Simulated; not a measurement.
**H$_{8}$N$_{2}$Si$_{2}$ (SMILES NN([SiH3])[SiH3]): density, localisation and related maps**

| atom | x (Å) | y (Å) | z (Å) |
| --- | --- | --- | --- |
| N | -1.4214 | 0.6036 | -0.4110 |
| N | -0.2325 | -0.0659 | -0.0544 |
| Si | -0.1729 | -0.3385 | 1.6665 |
| Si | 0.8878 | -0.4789 | -1.3217 |
| H | -1.9893 | 0.0381 | -1.0620 |
| H | -1.2199 | 1.5127 | -0.8571 |
| H | 1.1248 | -1.0532 | 1.9517 |
| H | -1.3283 | -1.1894 | 2.1293 |
| H | -0.2105 | 0.9610 | 2.4299 |
| H | 1.3273 | 0.7679 | -2.0566 |
| H | 0.2181 | -1.3700 | -2.3442 |
| H | 2.0781 | -1.1775 | -0.7228 |

Theory: RKS LDA/def2-SVP.

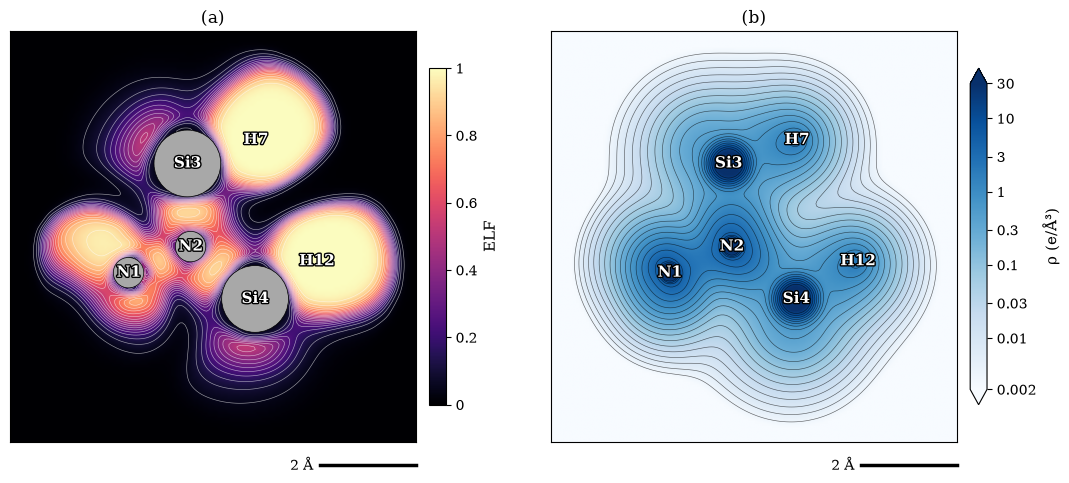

Figure 1. (a) ELF; (b) electron density on the plane of atoms N1, N2 and Si4. Grey discs cover the atomic cores in the ELF map.

> Read the bonding off the picture.

The section cuts through N, Si and H sites.
N–N (1.41 Å): the density is about 2.1 e/Å³ at the midpoint; the ELF peaks at about 0.90 between the atoms (a shared electron pair).
Si–N (1.74 Å): the density is about 1.1 e/Å³ at the midpoint; the ELF peaks at about 0.90 between the atoms; a polar covalent bond.
Si–H (1.50 Å): ρ at the midpoint is about 0.75 e/Å³; the ELF climbs to about 1 towards the hydrogen, as it does in any bond to H.
The ELF also peaks beside N1, away from the bonds: lone-pair regions.

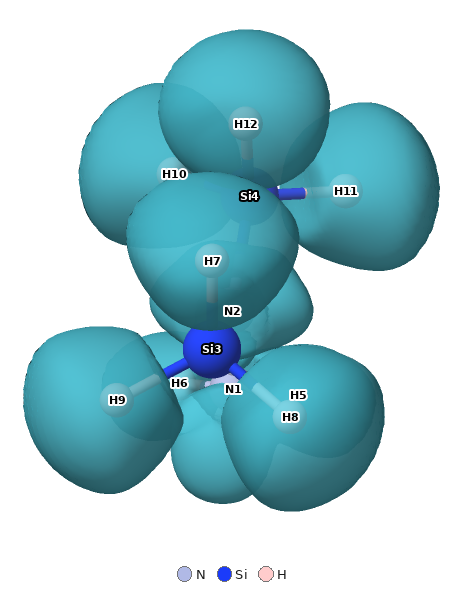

Figure 2. Isosurface of the ELF at 0.75 (cyan), seen at an oblique angle. Only the valence region is drawn (cores and ρ < 0.01 e/Å³ removed).

> Where are the electrons localised?

The surface consists of one region between bonded N–N atoms (shared pairs), six regions around hydrogen nuclei, one region on N in which the atom's valence shell and bonds are merged and one joined region spread over several atoms (H, N), in which their bonds and any lone pairs are merged.

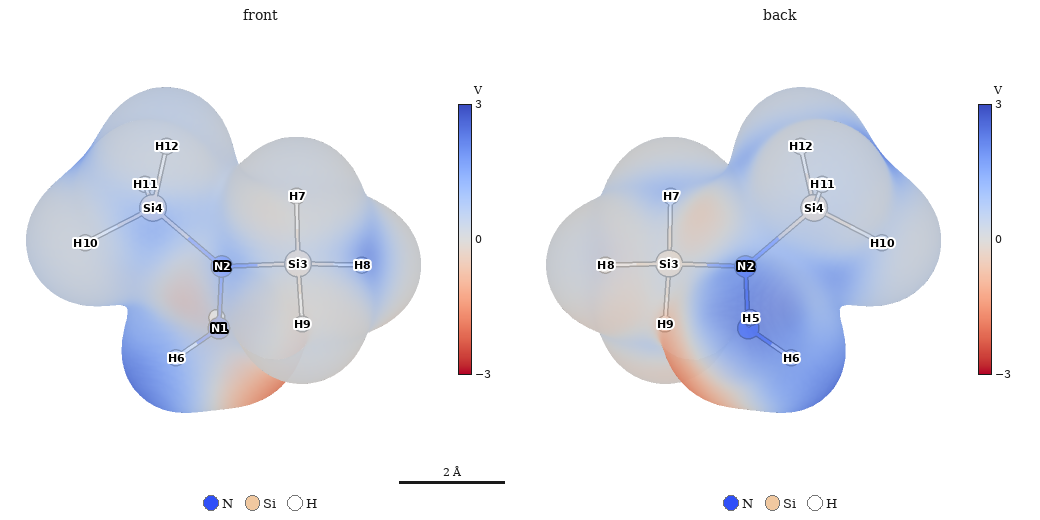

Figure 3. The electrostatic potential painted on the density surface at 0.004 e/bohr³, seen from the front and from behind; red is negative and blue positive.

> Where is the surface potential most negative and most positive?

The most negative region (about −1.5 V) lies over N1, the most positive (about +2.2 V) over H5 and H6. N1 is a likely acceptor of a hydrogen bond.

Run time: the LDA/def2-SVP relaxation behind this (12 atoms in its input) took 16 s of wall time on 2 threads of Arm Neoverse V2, with a peak memory of 0.14 GiB. Command: `dft run input.yaml --threads 2 --pin off --max-ram 3072MiB --backend cpu --events-out ev --progress --plain --runs-dir out`. The host was shared, so the time is rough. The program was a development build.
